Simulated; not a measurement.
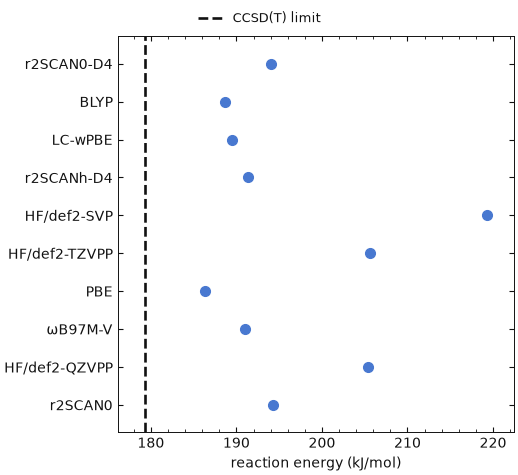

Electronic reaction energy of BSiNH₅Cl (NB[SiH2]Cl) + InH₂OBr ([OH][InH][Br]) → BSiH₃BrCl (Cl[SiH2]BBr) + InNH₄O ([NH2][InH][OH]) (SMILES in brackets) at several levels (functionals in def2-TZVPP unless a basis is named), isolated molecules at PBE0-D4 triple-zeta geometries, minima by their frequencies, no zero-point or thermal terms. The line is frozen-core CCSD(T) at the basis limit (MP2 extrapolated from triple and quadruple zeta, plus CCSD(T) less MP2 in a smaller set). No dispersion term is added to BLYP, LC-wPBE, PBE and r2SCAN0. The distance of HF/def2-SVP to the limit includes basis error. Core potentials past Kr.

**Which level comes closest to the line (CCSD(T) limit), and which misses most?**

Closest PBE (186.4 kJ/mol), against 179.3 kJ/mol; farthest HF/def2-SVP (219.3 kJ/mol).

**Give the values.**

```
        level  kJ/mol  less CCSD(T) limit
   r2SCAN0-D4   194.1                14.8
         BLYP   188.6                 9.3
      LC-wPBE   189.5                10.2
   r2SCANh-D4   191.4                12.1
  HF/def2-SVP   219.3                40.0
HF/def2-TZVPP   205.7                26.4
          PBE   186.4                 7.1
      ωB97M-V   191.0                11.7
HF/def2-QZVPP   205.4                26.1
      r2SCAN0   194.3                15.0
CCSD(T) limit   179.3                 0.0
```

Note: no scalar relativity up to krypton; outer-core shells are correlated without core-valence functions, which makes the correlated values less sure; spin-orbit coupling is left out, and with In it can shift these values; one conformer of each flexible molecule.
